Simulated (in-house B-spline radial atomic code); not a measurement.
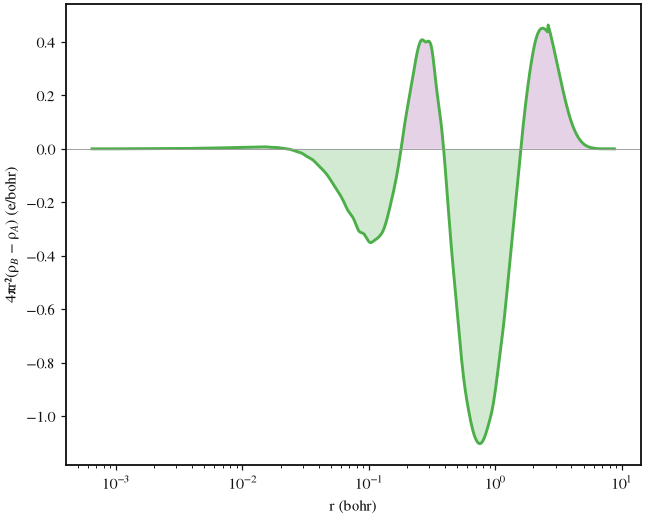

The Ga⁴⁺ ion was computed in two configurations: [Ar] 3d9 (high spin); [Ne] 3s2 3p5 3d9 4d1 (high spin). Method: scalar-relativistic (spin-free one-electron X2C) LDA (Slater, VWN5), spin-polarised, spherical fractional occupations, Fermi nucleus, basis-set limit; computed with an in-house B-spline radial code. Radial functions and radii carry no picture-change correction.

The plot shows the radial density of run B less that of run A; on the logarithmic r axis, areas aren't charges.

Q: Which run is A and which is B? Where does the charge move?

Answer: A is [Ar] 3d9 (high spin); B is [Ne] 3s2 3p5 3d9 4d1 (high spin). B holds 0.83 electrons more than A where the difference is positive (most at r = 2.6 bohr) and 0.83 electrons fewer where it is negative (most at r = 0.75 bohr), with no net change. The energy of B less that of A is 135.0 eV.

Time and hardware: of two timed runs behind this, the shorter needed 0.21 s of wall time and the longer 0.24 s, on one thread (processor not recorded).
